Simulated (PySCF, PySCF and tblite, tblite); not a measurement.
# isobutanol (C₄H₁₀O): conformers and averaged spectra, part 3 of 3

PySCF and tblite. Atoms count from 0. The steps go on from the part before.

### Step 12. Shieldings, conformer 4: PBE0/pcSseg-1 in dichloromethane

Job settings and geometry (Å):

```
{"job": {"xc": "PBE0", "basis": "pcSseg-1", "solvent": "dichloromethane", "kind": "nmr", "pop": false}, "charge": 0, "multiplicity": 1}
C     -0.860994    -1.119960     0.332717
C     -0.204287     0.249004     0.212072
C     -0.995465     1.182445    -0.694141
C      1.232486     0.128487    -0.270471
O      1.962898    -0.647435     0.642362
H     -0.953073    -1.597297    -0.657941
H     -1.872206    -1.041338     0.761001
H     -0.261110    -1.781558     0.972940
H     -0.155041     0.696025     1.221897
H     -1.060153     0.778391    -1.718583
H     -2.024813     1.311510    -0.326769
H     -0.534589     2.181045    -0.756350
H      1.664239     1.145198    -0.376134
H      1.230436    -0.326378    -1.284373
H      2.844965    -0.789100     0.287183
```

The program printed:

```text
coarse grid: 11632 points
cycle   1  E = -233.2467474281  dE =  3.290e-01  |g| = 6.316e-01  |ddm| = 3.101e+00
cycle   2  E = -233.1996706037  dE =  4.708e-02  |g| = 8.225e-01  |ddm| = 1.125e+00
cycle   3  E = -233.3257273537  dE = -1.261e-01  |g| = 5.708e-02  |ddm| = 6.843e-01
cycle   4  E = -233.3262221140  dE = -4.948e-04  |g| = 2.699e-02  |ddm| = 5.438e-02
cycle   5  E = -233.3263891091  dE = -1.670e-04  |g| = 3.656e-03  |ddm| = 2.350e-02
cycle   6  E = -233.3263917867  dE = -2.678e-06  |g| = 1.202e-03  |ddm| = 3.451e-03
final grid: 109760 points
cycle   7  E = -233.3669620573  dE = -3.160e-05  |g| = 9.626e-03  |ddm| = 2.353e-02
cycle   8  E = -233.3669492308  dE =  1.283e-05  |g| = 1.251e-02  |ddm| = 1.707e-02
cycle   9  E = -233.3669833787  dE = -3.415e-05  |g| = 8.178e-04  |ddm| = 9.483e-03
cycle  10  E = -233.3669835036  dE = -1.249e-07  |g| = 1.615e-04  |ddm| = 6.992e-04
cycle  11  E = -233.3669835084  dE = -4.756e-09  |g| = 3.761e-05  |ddm| = 1.499e-04
cycle  12  E = -233.3669835087  dE = -2.747e-10  |g| = 1.417e-05  |ddm| = 3.821e-05
converged SCF energy = -233.3669835087

GIAO shielding tensors (ppm)
atom      isotropic    diamagn.    paramagn.     s11        s22        s33       span
  0 C      164.612     247.727     -83.114    147.792    160.342    185.704     37.912
  1 C      152.629     244.949     -92.321    144.905    152.776    160.205     15.299
  2 C      164.907     247.260     -82.353    149.321    156.539    188.862     39.541
  3 C      112.618     244.394    -131.776     90.233    100.632    146.990     56.757
  4 O      311.460     388.205     -76.745    264.989    290.315    379.076    114.087
  5 H       30.907      30.265       0.641     27.746     28.314     36.660      8.913
  6 H       30.336      29.772       0.564     26.242     27.918     36.847     10.606
  7 H       29.576      29.837      -0.261     24.362     28.987     35.380     11.018
  8 H       29.744      31.452      -1.708     26.601     27.718     34.912      8.311
  9 H       30.767      29.947       0.820     27.259     28.693     36.348      9.089
 10 H       30.204      29.381       0.823     26.041     27.847     36.723     10.682
 11 H       30.327      29.479       0.848     25.878     27.810     37.293     11.414
 12 H       27.493      30.281      -2.788     22.396     28.745     31.338      8.942
 13 H       28.105      30.763      -2.658     23.969     28.737     31.608      7.639
 14 H       30.287      30.059       0.229     20.191     25.954     44.716     24.525
```

Run time: 16 s. Hardware: 1 thread of Arm Neoverse N1, shared host; peak memory 0.8 GiB.

In short: HOMO -7.69 eV, LUMO 1.64 eV; dipole 1.87 D.

### Step 13. Shieldings, conformer 5: PBE0/pcSseg-1 in dichloromethane

Job settings and geometry (Å):

```
{"job": {"xc": "PBE0", "basis": "pcSseg-1", "solvent": "dichloromethane", "kind": "nmr", "pop": false}, "charge": 0, "multiplicity": 1}
C     -0.989206    -1.216121     0.061400
C     -0.319914     0.101847     0.436572
C     -0.743619     1.232038    -0.495591
C      1.195380    -0.043213     0.468978
O      1.652387    -0.370777    -0.818369
H     -2.085442    -1.116661     0.047965
H     -0.731279    -2.015127     0.774531
H     -0.661032    -1.539463    -0.937908
H     -0.622362     0.367117     1.466311
H     -0.302758     2.193521    -0.187656
H     -0.410695     1.024590    -1.523539
H     -1.838022     1.350494    -0.505112
H      1.467290    -0.827560     1.205240
H      1.641749     0.907274     0.827333
H      2.609262    -0.456770    -0.791873
```

The program printed:

```text
coarse grid: 11632 points
cycle   1  E = -233.2437705944  dE =  3.264e-01  |g| = 6.382e-01  |ddm| = 3.099e+00
cycle   2  E = -233.1898771058  dE =  5.389e-02  |g| = 8.465e-01  |ddm| = 1.125e+00
cycle   3  E = -233.3247164666  dE = -1.348e-01  |g| = 5.532e-02  |ddm| = 6.958e-01
cycle   4  E = -233.3251741667  dE = -4.577e-04  |g| = 2.633e-02  |ddm| = 5.224e-02
cycle   5  E = -233.3253301568  dE = -1.560e-04  |g| = 4.190e-03  |ddm| = 2.227e-02
cycle   6  E = -233.3253338142  dE = -3.657e-06  |g| = 1.083e-03  |ddm| = 3.799e-03
final grid: 109760 points
cycle   7  E = -233.3663943498  dE = -3.009e-05  |g| = 1.009e-02  |ddm| = 2.255e-02
cycle   8  E = -233.3663805220  dE =  1.383e-05  |g| = 1.310e-02  |ddm| = 1.724e-02
cycle   9  E = -233.3664173573  dE = -3.684e-05  |g| = 7.820e-04  |ddm| = 9.510e-03
cycle  10  E = -233.3664174721  dE = -1.148e-07  |g| = 1.821e-04  |ddm| = 6.635e-04
cycle  11  E = -233.3664174782  dE = -6.154e-09  |g| = 3.813e-05  |ddm| = 1.684e-04
cycle  12  E = -233.3664174785  dE = -2.730e-10  |g| = 1.446e-05  |ddm| = 3.835e-05
converged SCF energy = -233.3664174785

GIAO shielding tensors (ppm)
atom      isotropic    diamagn.    paramagn.     s11        s22        s33       span
  0 C      164.691     247.283     -82.591    143.432    163.228    187.414     43.982
  1 C      152.824     244.786     -91.962    148.534    149.939    159.998     11.464
  2 C      164.776     247.342     -82.566    143.769    163.213    187.347     43.578
  3 C      114.652     243.523    -128.871    100.295    105.170    138.490     38.196
  4 O      321.344     389.482     -68.138    287.144    294.826    382.062     94.919
  5 H       30.403      29.558       0.845     25.980     28.598     36.630     10.650
  6 H       30.330      29.580       0.750     26.127     27.449     37.413     11.286
  7 H       29.903      29.904      -0.001     25.891     29.406     34.412      8.521
  8 H       29.815      31.245      -1.430     26.084     27.582     35.779      9.694
  9 H       30.333      29.656       0.677     26.125     27.456     37.416     11.291
 10 H       29.908      29.957      -0.049     25.904     29.403     34.415      8.511
 11 H       30.400      29.613       0.787     25.989     28.581     36.630     10.641
 12 H       27.516      30.020      -2.504     23.278     26.895     32.375      9.097
 13 H       27.513      30.038      -2.525     23.247     26.902     32.390      9.143
 14 H       30.530      30.308       0.222     20.507     25.977     45.108     24.601
```

Wall time 17 s (1 thread of Arm Neoverse N1, shared host); peak memory 0.8 GiB.

This run: HOMO -7.66 eV, LUMO 1.44 eV; dipole 1.97 D.

### Step 14. The ensemble: properties at PBE0/pcSseg-1 in dichloromethane

Job settings and geometry (Å):

```
{"job": {"study": "conf", "smiles": "CC(C)CO", "search": {"seed": 2191, "n_embed": 90, "ff_keep": 18, "window": 3.0, "nmax": 6, "temps": [250, 273.15, 298.15, 323.15, 373.15], "t_ref": 298.15, "order": 0.001, "geom": true}, "level": {"nmr": {"xc": "PBE0", "basis": "pcSseg-1", "solvent": "dichloromethane"}}, "kind": "conf"}, "charge": 0, "multiplicity": 1}
C     -0.749845     1.422469    -0.154439
C     -0.041729     0.084693    -0.319931
C     -0.944071    -1.090534     0.030897
C      1.246613     0.052712     0.499694
O      1.977008    -1.135249     0.356511
H     -0.104328     2.265599    -0.447412
H     -1.049473     1.580081     0.895137
H     -1.662270     1.469784    -0.767896
H      0.253679    -0.013910    -1.384025
H     -0.388480    -2.037210    -0.028849
H     -1.325142    -0.992870     1.061372
H     -1.812462    -1.148987    -0.643077
H      0.997243     0.135050     1.571642
H      1.860976     0.942264     0.250043
H      2.226414    -1.218204    -0.569876
```

The program printed:

```text
conformer  sym    E(xTB)   E(DFT)   G(298.15 K)  weight  dipole/D
    1     C1      0.000    0.000    0.000   0.3678    2.033
    2     C1      0.315    0.245    0.257   0.2382    1.952
    3     C1      0.493    0.254    0.347   0.2047    2.014
    4     C1      1.498    0.703    0.532   0.1499    1.874
    5     Cs      1.992    0.998    1.323   0.0394    1.975

mean shielding (ppm) by class
class atoms           250 K   273.15 K   298.15 K   323.15 K   373.15 K
  0 C  0,2          165.433    165.426     165.42    165.413    165.402
  1 C  1            151.208     151.25    151.288    151.321    151.375
  2 C  3             112.98    112.993    113.004    113.014     113.03
  3 O  4            311.563    311.735     311.89    312.021    312.228
  4 H  5,6,7         30.353     30.352     30.352     30.351      30.35
  5 H  8             29.878     29.876     29.873     29.871     29.868
  6 H  12,13         27.867     27.864      27.86     27.857     27.852
  7 H  14             30.65     30.641     30.632     30.626     30.615
```

The search (ETKDG and KDG, MMFF94s, GFN2-xTB) embedded 90 structures, kept 5 distinct ones after the force field and 5 after xTB; 5 were carried on (window 3.0 kcal/mol at the search's own energies). Energies: PBE0/pcSseg-1 in dichloromethane with D3(BJ).

Conformer by conformer (298 K):

```csv
no.,group,mirror pair,ΔE xTB,ΔE DFT,ΔG,weight (%),μ (D),C0–C1–C3–O4 (°),C1–C3–O4–H14 (°),"A, B, C (GHz)"
1,C1,yes,0.00,0.00,0.00,36.8,2.03,-178,61,"7.58, 3.53, 2.68"
2,C1,yes,0.32,0.24,0.26,23.8,1.95,-59,68,"7.59, 3.55, 2.66"
3,C1,yes,0.49,0.25,0.35,20.5,2.01,61,66,"6.25, 4.00, 3.19"
4,C1,yes,1.50,0.70,0.53,15.0,1.87,-60,175,"7.64, 3.57, 2.69"
5,Cs,no,1.99,1.00,1.32,3.9,1.98,63,180,"6.29, 4.05, 3.23"
```

Energies in kcal/mol. ΔG holds xTB vibrations and rotation, symmetry numbers and mirror pairs.

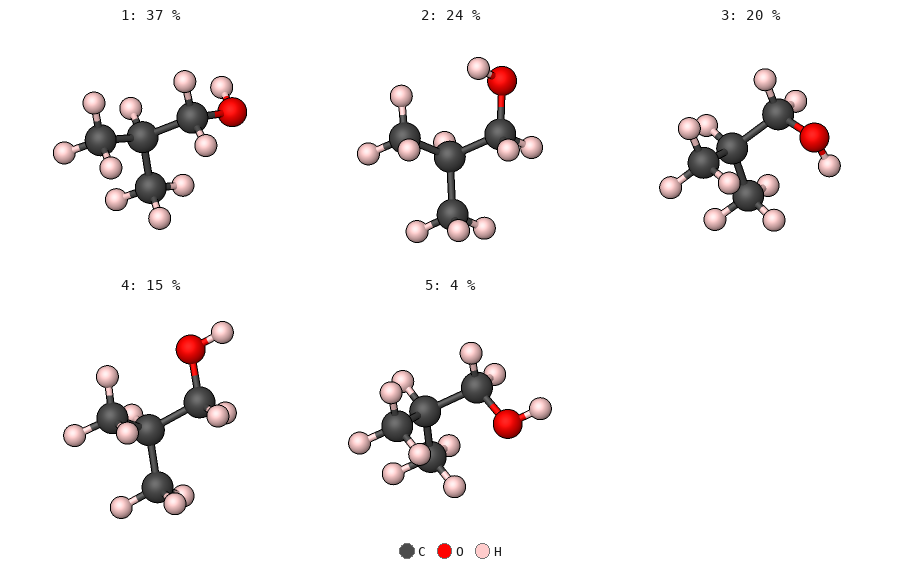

Conformers, most populated first.

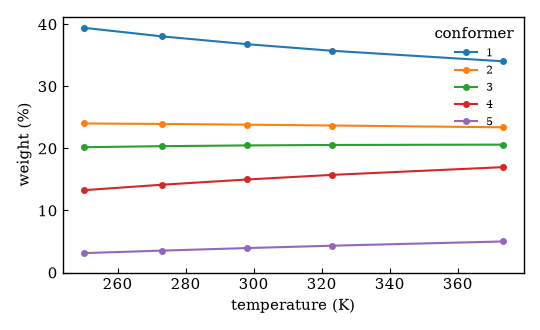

Weights against temperature.

Other ways of weighting, at the same temperature:

```csv
scheme,1,2,3,4,5,mean μ (D)
DFT free energy,37,24,20,15,4,1.98
"DFT energy, symmetry counted",37,24,24,11,3,1.99
DFT energy alone,36,24,23,11,7,1.99
"xTB energy, symmetry counted",47,28,21,4,1,2.00
xTB free energy,48,28,18,5,1,2.00
lowest conformer only,100,0,0,0,0,2.03
equal weights,20,20,20,20,20,1.97
conformers found from three starts alone,51,0,28,21,0,2.00
```

Shifts against references run at the same level (¹⁷O H2O 342.0, ¹H TMS 31.24, ¹³C TMS 185.3 ppm of shielding), by class of atoms, at 298 K:

```csv
atoms,environment,no. 1,no. 2,no. 3,average
C3,sp3 CH2 bonded to O,72.8,72.8,70.9,72.3
C1,sp3 CH,35.6,33.7,32.9,34.0
"C0, C2",methyl carbon,20.0,19.5,19.5,19.9
"H12, H13",hydrogen on an sp3 CH2 bonded to O,3.29,3.28,3.56,3.38
H8,hydrogen on an sp3 CH,1.27,1.45,1.34,1.37
"H5, H6, H7 and 3 more",hydrogen on a methyl carbon,0.89,0.82,0.96,0.89
H14,hydrogen on an alcohol oxygen,0.19,1.03,0.60,0.61
O4,alcohol oxygen,37.9,33.2,14.2,30.2
```

Effective distances for nuclear Overhauser effects, ⟨r⁻⁶⟩^(−1/6) over all pairs of two classes (Å): H12···H14 2.45; H8···H12 2.59; H5···H8 2.61; H8···H14 2.78; H5···H12 3.04; H5···H14 3.10.

### Step 15. Outcome

This closing draws on all 3 parts.

```
                                              quantity                                                value
                                            conformers  5; the first in weight is no. 1 (C1), 37 % at 298 K
                               root-mean-square dipole                                               1.98 D
averaged ¹³C shifts (PBE0/pcSseg-1 in dichloromethane)                                 72.3, 34.0, 19.9 ppm
 averaged ¹H shifts (PBE0/pcSseg-1 in dichloromethane)                           3.38, 1.37, 0.89, 0.61 ppm
```

What this shows: Conformer 1 leads with 37 % at 298 K, and its share goes from 39 % at 250 K to 34 % at 373 K. Among conformers over 5 %, H14 differs by 0.84 ppm, while the average moves by 0.04 ppm from 250 to 373 K. Protons on O, N, S or Se exchange and bind to solvent, so their values hold for the lone molecule only.
